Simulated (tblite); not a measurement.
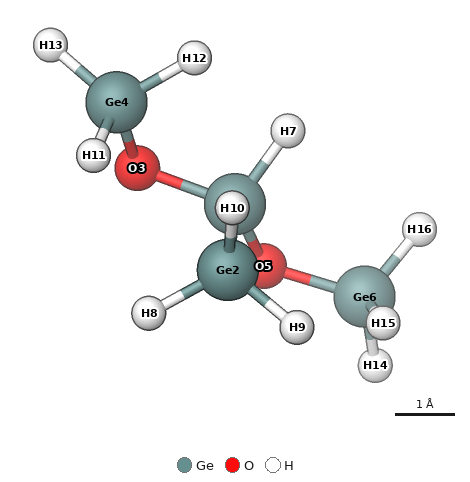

Figure 1. The input geometry (ball-and-stick view, seen at a tilt; atoms are numbered from 1 in the order of the input). Sticks mark near contacts. Bond lengths as drawn: Ge–Ge 2.40 Å, Ge–H 1.52 to 1.57 Å and Ge–O 1.77 to 1.81 Å.

## Geometry relaxation, with input and output: Ge4H10O2 (part 1 of 2)

The run: geometry relaxation of Ge4H10O2. Method and program: GFN2-xTB geometry optimisation, gas phase (tblite 0.8.0).

## Input
```
{"job": {"kind": "relax", "xc": "GFN2-xTB", "basis": "xTB"}, "charge": 0, "multiplicity": 1}
Ge    -0.086966    -0.566956     0.130031
Ge     0.374420     1.561126    -0.871439
O      1.271010    -1.642543    -0.370282
Ge     2.759661    -0.857963     0.296698
O     -1.619930    -1.281022    -0.399261
Ge    -3.080461    -0.438967     0.209294
H      0.022799    -0.411472     1.669653
H      0.998523     1.378552    -2.273366
H     -0.891833     2.442752    -0.954319
H      1.408884     2.305008     0.005244
H      3.105242     0.300266    -0.682038
H      2.387731    -0.248163     1.693567
H      3.884346    -1.914022     0.409613
H     -4.278253    -0.900136    -0.607438
H     -2.875307     1.082394     0.016907
H     -3.336954    -0.790882     1.693414
```

The first line tells a small driver script what to run in tblite; the rest is the geometry in Å.

Machine: 1 CPU thread, shared host.

Command:
```bash
OMP_NUM_THREADS=1 python <driver script> task.json out
```

## What the program printed
```
step      E/eV     max force
  0    -571.47540    0.996
  1    -571.54121    0.822
  2    -571.70352    0.609
  3    -571.71674    0.387
  4    -571.73825    0.239
  5    -571.75406    0.335
  6    -571.77072    0.441
  7    -571.79249    0.523
  8    -571.81069    0.448
  9    -571.82420    0.312
 10    -571.83751    0.353
 11    -571.84979    0.321
 12    -571.85911    0.196
 13    -571.86670    0.223
 14    -571.87420    0.283
 15    -571.88314    0.283
 16    -571.89478    0.319
 17    -571.90891    0.294
 18    -571.92330    0.305
 19    -571.93867    0.383
 20    -571.95584    0.365
 21    -571.96923    0.274
 22    -571.98066    0.243
 23    -571.99368    0.311
 24    -572.00674    0.336
 25    -572.01738    0.252
 26    -572.02485    0.225
 27    -572.02954    0.137
 28    -572.03336    0.190
 29    -572.03738    0.246
 30    -572.04166    0.226
 31    -572.04610    0.186
 32    -572.05126    0.115
 33    -572.05323    0.111
 34    -572.05769    0.161
 35    -572.06102    0.183
 36    -572.06474    0.154
 37    -572.06805    0.155
 38    -572.07207    0.163
 39    -572.07716    0.186
 40    -572.08326    0.213
 41    -572.08820    0.141
 42    -572.09037    0.202
 43    -572.09303    0.120
 44    -572.09478    0.117
 45    -572.09856    0.158
 46    -572.10170    0.166
 47    -572.10465    0.165
 48    -572.10621    0.104
 49    -572.10686    0.048
 50    -572.10721    0.049
 51    -572.10763    0.053
 52    -572.10821    0.070
 53    -572.10884    0.060
 54    -572.10936    0.051
 55    -572.10978    0.055
 56    -572.11015    0.055
 57    -572.11058    0.065
 58    -572.11117    0.068
 59    -572.11201    0.068
 60    -572.11300    0.075
 61    -572.11394    0.069
 62    -572.11458    0.048
 63    -572.11493    0.044
 64    -572.11506    0.083
 65    -572.11549    0.055
 66    -572.11594    0.043
 67    -572.11655    0.049
 68    -572.11699    0.049
 69    -572.11726    0.033
 70    -572.11742    0.024
 71    -572.11760    0.028
 72    -572.11790    0.039
 73    -572.11833    0.050
 74    -572.11880    0.056
 75    -572.11924    0.046
 76    -572.11963    0.038
 77    -572.12000    0.043
 78    -572.12028    0.097
 79    -572.12099    0.087
 80    -572.12191    0.087
 81    -572.12262    0.166
 82    -572.12520    0.103
 83    -572.12703    0.099
 84    -572.12955    0.190
 85    -572.13382    0.122
 86    -572.13817    0.120
 87    -572.14523    0.229
 88    -572.14895    0.160
 89    -572.15276    0.150
 90    -572.15750    0.210
 91    -572.16030    0.146
 92    -572.16363    0.169
 93    -572.16668    0.148
 94    -572.16919    0.120
 95    -572.17118    0.116
 96    -572.17303    0.103
 97    -572.17427    0.082
 98    -572.17514    0.085
 99    -572.17609    0.074
100    -572.17748    0.086
101    -572.17947    0.108
102    -572.18104    0.075
103    -572.18197    0.059
104    -572.18265    0.060
105    -572.18344    0.069
106    -572.18440    0.074
107    -572.18543    0.092
108    -572.18635    0.080
109    -572.18713    0.069
110    -572.18781    0.070
111    -572.18851    0.077
112    -572.18923    0.095
113    -572.18994    0.079
114    -572.19058    0.051
115    -572.19118    0.070
116    -572.19182    0.079
117    -572.19255    0.088
118    -572.19336    0.074
119    -572.19424    0.106
120    -572.19527    0.118
121    -572.19657    0.102
122    -572.19821    0.095
123    -572.20015    0.118
124    -572.20237    0.117
125    -572.20443    0.160
126    -572.20676    0.239
127    -572.20985    0.231
128    -572.21804    0.241
129    -572.22185    0.211
130    -572.22710    0.191
131    -572.23144    0.195
132    -572.23565    0.172
133    -572.24004    0.098
134    -572.24663    0.116
135    -572.24850    0.103
136    -572.25146    0.102
137    -572.25270    0.138
138    -572.25422    0.102
139    -572.25561    0.083
140    -572.25681    0.093
141    -572.25747    0.059
142    -572.25795    0.059
143    -572.25825    0.045
144    -572.25858    0.052
145    -572.25888    0.045
146    -572.25913    0.030
147    -572.25929    0.028
148    -572.25941    0.024
149    -572.25953    0.029
150    -572.25967    0.033
151    -572.25986    0.045
152    -572.26013    0.058
153    -572.26044    0.050
154    -572.26076    0.041
155    -572.26108    0.044
156    -572.26145    0.053
157    -572.26187    0.057
158    -572.26234    0.057
159    -572.26285    0.060
160    -572.26334    0.057
161    -572.26377    0.045
162    -572.26405    0.035
163    -572.26432    0.039
164    -572.26468    0.049
165    -572.26517    0.060
166    -572.26562    0.047
167    -572.26592    0.035
168    -572.26611    0.029
169    -572.26629    0.031
170    -572.26652    0.037
171    -572.26676    0.031
172    -572.26695    0.029
173    -572.26707    0.025
174    -572.26714    0.019
175    -572.26719    0.016
176    -572.26724    0.015
177    -572.26729    0.017
178    -572.26732    0.013
179    -572.26735    0.014
180    -572.26739    0.015
181    -572.26742    0.013
182    -572.26744    0.010
183    -572.26746    0.010
184    -572.26748    0.011
185    -572.26751    0.015
186    -572.26753    0.015
187    -572.26756    0.011
188    -572.26758    0.015
189    -572.26761    0.017
190    -572.26764    0.017
191    -572.26768    0.016
192    -572.26773    0.018
193    -572.26778    0.023
194    -572.26785    0.027
195    -572.26794    0.039
196    -572.26806    0.042
197    -572.26818    0.031
198    -572.26828    0.027
199    -572.26835    0.026
200    -572.26841    0.020
201    -572.26841    0.020
202    -572.26959    0.025
203    -572.27002    0.086
204    -572.27083    0.031
205    -572.27139    0.010
206    -572.27105    0.049
207    -572.27160    0.011
208    -572.27163    0.005
```

## Trajectory as extended XYZ (Å, eV, eV/Å), 14 of the 27 frames kept, from step=0 to step=208
```
16
Properties=species:S:1:pos:R:3:forces:R:3 step=0 energy=-571.47540
Ge   -0.0870   -0.5670    0.1300    0.3140   0.2300  -0.5340
Ge    0.3744    1.5611   -0.8714   -0.0700   0.0760  -0.1120
O     1.2710   -1.6425   -0.3703    0.2990   0.5530   0.7720
Ge    2.7597   -0.8580    0.2967    0.1090  -0.0570  -0.0620
O    -1.6199   -1.2810   -0.3993   -0.3840   0.3310   0.5070
Ge   -3.0805   -0.4390    0.2093   -0.1960   0.0400   0.1040
H     0.0228   -0.4115    1.6697   -0.2650  -0.3440   0.0210
H     0.9985    1.3786   -2.2734   -0.2350   0.2590   0.4420
H    -0.8918    2.4428   -0.9543    0.5020  -0.1270  -0.0980
H     1.4089    2.3050    0.0052   -0.3730  -0.1200  -0.3400
H     3.1052    0.3003   -0.6820   -0.0050  -0.4650   0.3320
H     2.3877   -0.2482    1.6936    0.2810  -0.2820  -0.5550
H     3.8843   -1.9140    0.4096   -0.5510   0.2960  -0.1260
H    -4.2783   -0.9001   -0.6074    0.3820  -0.0560   0.0030
H    -2.8753    1.0824    0.0169   -0.0460  -0.4720   0.1300
H    -3.3370   -0.7909    1.6934    0.2390   0.1380  -0.4850
16
Properties=species:S:1:pos:R:3:forces:R:3 step=16 energy=-571.89478
Ge   -0.1160   -0.4577    0.2186    0.2250   0.1100  -0.1980
Ge    0.3127    1.6336   -0.8980   -0.0190   0.0600   0.0480
O     1.2732   -1.5073   -0.1310   -0.1690   0.0830   0.0750
Ge    2.8554   -0.9059    0.3174   -0.1430  -0.0570  -0.0190
O    -1.6168   -1.1919   -0.3325    0.0720   0.0430   0.0390
Ge   -3.1111   -0.4625    0.2098   -0.0420  -0.0410  -0.0560
H    -0.2245   -0.5208    1.7434    0.0420   0.1300   0.0660
H     0.9332    1.5282   -2.2719   -0.0370  -0.0980   0.1190
H    -0.8611    2.5646   -1.0823    0.0250  -0.0860   0.0710
H     1.3129    2.4066   -0.0758   -0.0230   0.0450  -0.0250
H     3.2475    0.1374   -0.6701    0.0880   0.1260  -0.1810
H     2.7487   -0.2701    1.6679    0.0600  -0.0220   0.1260
H     3.7025   -2.1144    0.2673    0.1270  -0.1960   0.0170
H    -4.0833   -1.0777   -0.7242   -0.1630  -0.0530  -0.0320
H    -3.0088    1.0316    0.0690   -0.0160   0.0470  -0.0690
H    -3.3217   -0.7755    1.6587   -0.0260  -0.0900   0.0190
16
Properties=species:S:1:pos:R:3:forces:R:3 step=32 energy=-572.05126
Ge   -0.1117   -0.1365    0.4279    0.1140   0.0110   0.0020
Ge    0.2676    1.8587   -0.8172   -0.0450  -0.0320   0.0130
O     1.2728   -1.2084    0.2458   -0.1000   0.0120  -0.0060
Ge    3.0094   -1.1022    0.2898   -0.0210  -0.0140  -0.0340
O    -1.5131   -0.9548   -0.2705   -0.0020   0.0230   0.0610
Ge   -3.1811   -0.5818    0.1010   -0.0110  -0.0360  -0.0030
H    -0.3685   -0.1209    1.9375    0.0270   0.0270   0.0250
H     0.8356    1.5123   -2.1578    0.0400   0.0340  -0.0790
H    -0.9701    2.6605   -1.0802   -0.0530   0.0040  -0.0010
H     1.2281    2.8146   -0.1816    0.0740   0.0280   0.0430
H     3.5008   -0.2035   -0.8105   -0.0630   0.0390  -0.0600
H     3.4451   -0.5413    1.6109   -0.0430   0.0060   0.0700
H     3.4397   -2.5156    0.0947   -0.0060  -0.0680   0.0010
H    -3.9821   -1.3945   -0.8711    0.1030   0.0150   0.0150
H    -3.3960    0.9045   -0.0844    0.0090  -0.0840   0.0040
H    -3.4334   -0.9730    1.5320   -0.0240   0.0360  -0.0500
16
Properties=species:S:1:pos:R:3:forces:R:3 step=48 energy=-572.10621
Ge   -0.0255    0.0755    0.5802    0.0040  -0.0080  -0.0010
Ge    0.3005    1.9924   -0.8025   -0.0370  -0.0030  -0.0470
O     1.2388   -1.1228    0.4468   -0.0290  -0.0030  -0.0010
Ge    2.9557   -1.2543    0.2466    0.0580  -0.0110  -0.0340
O    -1.4415   -0.7731    0.0028   -0.0130   0.0030   0.0330
Ge   -3.1776   -0.6860    0.0558    0.0920  -0.0170   0.0450
H    -0.2074    0.2633    2.0896   -0.0020  -0.0100   0.0060
H     0.8278    1.6953   -2.1789    0.0100  -0.0260   0.0150
H    -1.0150    2.6823   -1.0236    0.0190   0.0400  -0.0010
H     1.2193    3.0333   -0.2315    0.0050   0.0020   0.0250
H     3.3791   -0.3973   -0.9178   -0.0060   0.0130   0.0030
H     3.6037   -0.7757    1.5152    0.0040   0.0020  -0.0020
H     3.1920   -2.7110   -0.0073   -0.0450   0.0260   0.0170
H    -3.5888   -1.6487   -1.0078   -0.0340  -0.0150  -0.0170
H    -3.6009    0.7280   -0.2354    0.0010   0.0250  -0.0350
H    -3.6172   -1.0834    1.4341   -0.0270  -0.0200  -0.0060
16
Properties=species:S:1:pos:R:3:forces:R:3 step=64 energy=-572.11506
Ge   -0.0157    0.1697    0.6575   -0.0220   0.0170   0.0130
Ge    0.2901    2.0501   -0.7931   -0.0150  -0.0150  -0.0240
O     1.2481   -1.0225    0.5313   -0.0500   0.0010  -0.0060
Ge    2.9250   -1.2940    0.2065    0.0450  -0.0260  -0.0040
O    -1.4440   -0.7357    0.2242    0.0750  -0.0010  -0.0040
Ge   -3.1641   -0.7571    0.0363   -0.0340   0.0590   0.0470
H    -0.1100    0.4156    2.1631   -0.0380   0.0100   0.0260
H     0.8394    1.7161   -2.1541   -0.0070  -0.0140   0.0180
H    -0.9914    2.7923   -1.0449   -0.0040  -0.0140  -0.0020
H     1.2252    3.0776   -0.2234    0.0220  -0.0080   0.0160
H     3.3327   -0.4614   -0.9793    0.0050  -0.0050  -0.0250
H     3.6937   -0.8791    1.4287    0.0060   0.0080   0.0050
H     3.0024   -2.7665   -0.0473    0.0100   0.0190  -0.0190
H    -3.4233   -1.7548   -1.0468    0.0200  -0.0290  -0.0140
H    -3.6218    0.6247   -0.3539    0.0030   0.0070  -0.0070
H    -3.7432   -1.1571    1.3616   -0.0150  -0.0090  -0.0190
```
